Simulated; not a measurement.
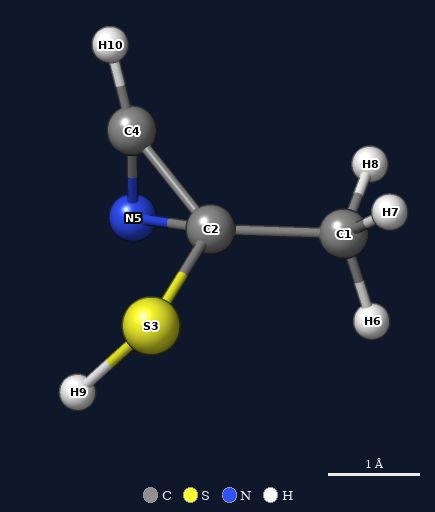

C₃H₅NS (coarse preliminary run), before the relaxation. The picture is a ball-and-stick view, seen at a tilt.

The start comes from a force field.

All numbers below come from an electronic-structure code, RKS PBE-D4/def2-SVP.

The input:
```yaml
crystal:
  periodic: [false, false, false]
  atoms:
    - {symbol: C, position_ang: [-0.720200, -0.948200, -0.449700]}
    - {symbol: C, position_ang: [0.204900, 0.065100, 0.108900]}
    - {symbol: S, position_ang: [1.175100, -0.474300, 1.402900]}
    - {symbol: C, position_ang: [0.668800, 1.275300, -0.553500]}
    - {symbol: N, position_ang: [-0.278900, 1.501700, 0.284800]}
    - {symbol: H, position_ang: [-1.497900, -1.200800, 0.292400]}
    - {symbol: H, position_ang: [-0.230900, -1.793100, -0.835700]}
    - {symbol: H, position_ang: [-1.286900, -0.448700, -1.304400]}
    - {symbol: H, position_ang: [0.754500, 0.415300, 2.369000]}
    - {symbol: H, position_ang: [1.294600, 1.556600, -1.311600]}
basis:
  gaussian: {orbitals: def2-SVP}
hamiltonian: {xc: pbe, dispersion: d4}
relax: {f_tol: 0.03, max_steps: 200}
```

Run as
```bash
dft run in.yaml --threads 4 --pin off --events-out ev --progress --plain --max-ram 10444MiB
```

Q: Predict the outcome.

A: The largest move after the best rigid fit is that of H9, 0.71 Å. By element the largest moves are H 0.71 Å, S 0.47 Å, N 0.15 Å, C 0.15 Å. Near-neighbour distances that change, for instance: C2–S3 1.705 → 1.827 Å, C4–H10 1.022 → 1.104 Å, C1–H7 1.050 → 1.110 Å, C1–H8 1.141 → 1.107 Å. Among the angles between lasting bonds that change: N5–C4–H10 152.4° → 138.5°, C2–C4–H10 139.6° → 153.3°, S3–C2–C4 115.3° → 121.1°. Among other motions, torsion angles change about C2–S3 by about 55°. After 13 accepted moves (16 points after the start) the energy has fallen by 14.3 kcal/mol. Largest force component: 2.8 eV/Å at the start, 0.023 eV/Å at the end. The line search rejected the trial steps at points 3, 7, 14 of the run, counted from 0. The run took 15 s on 4 threads of Arm Neoverse V2 (shared host).

Final geometry:

```xyz
10

C    -0.7935   -0.9588   -0.5048
C     0.0705    0.0801    0.1720
S     0.8229   -0.5857    1.6984
C     0.6360    1.2293   -0.5006
N    -0.3919    1.5380    0.1915
H    -1.5890   -1.3104    0.1845
H    -0.1907   -1.8382   -0.8123
H    -1.2728   -0.5288   -1.4051
H     1.3897    0.5880    2.0923
H     1.4020    1.7354   -1.1129
```

After the run, drawn alike:

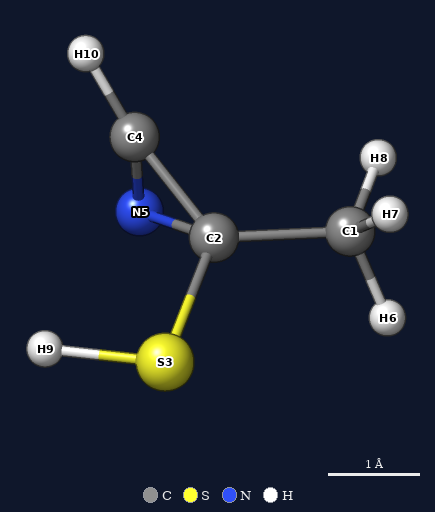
